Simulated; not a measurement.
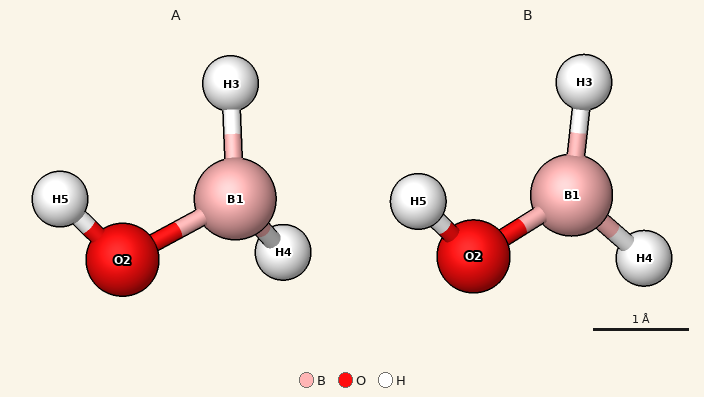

Two geometries of BH3O, drawn at one scale. One is the start of a relaxation, the other its converged end. Style: ball-and-stick. Shown at a tilt.

Method: RKS PBE0-D4/def2-TZVP. (force threshold 0.005 eV/Å; at most 200 steps)

### Which one is relaxed?

Structure B is the relaxed one. The atom that moves furthest after the best rigid fit is B1 (0.26 Å). By element the largest moves are B 0.26 Å, H 0.17 Å, O 0.11 Å. Some distances before and after: B1–O2 1.434 → 1.348 Å, B1–H3 1.220 → 1.202 Å, O2–H5 0.956 → 0.961 Å. Bond angles that change, for instance: H3–B1–H4 113.9° → 122.6°, O2–B1–H3 116.3° → 120.6°, O2–B1–H4 113.8° → 116.8°. The energy falls by 0.725 eV in 7 geometry steps. The largest force component goes from 4.3 to 0.00058 eV/Å.

Run time: the PBE0-D4/def2-TZVP relaxation behind this (5 atoms in its input) took 3.1 s (wall time) on 2 threads (processor not recorded). The program was a development build.
